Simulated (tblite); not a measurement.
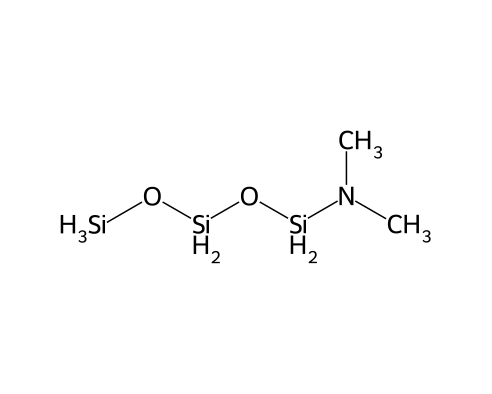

The picture comes from a calculation with tblite.

Skeletal drawing of a molecule.

### Transcribe the drawing into SMILES.

CN(C)[SiH2]O[SiH2]O[SiH3]

### Give the formula, hydrogens included.

C2H13NO2Si3.

### An optimisation with GFN2-xTB gave a structure of which point group?

C1. Other conformers may differ.

The GFN2-xTB harmonic vibrations run behind this (21 atoms in its input) needed 1.9 s of wall time on one thread of Arm Neoverse N1, with a peak memory of 0.18 GiB. The host was shared, so the time is rough.
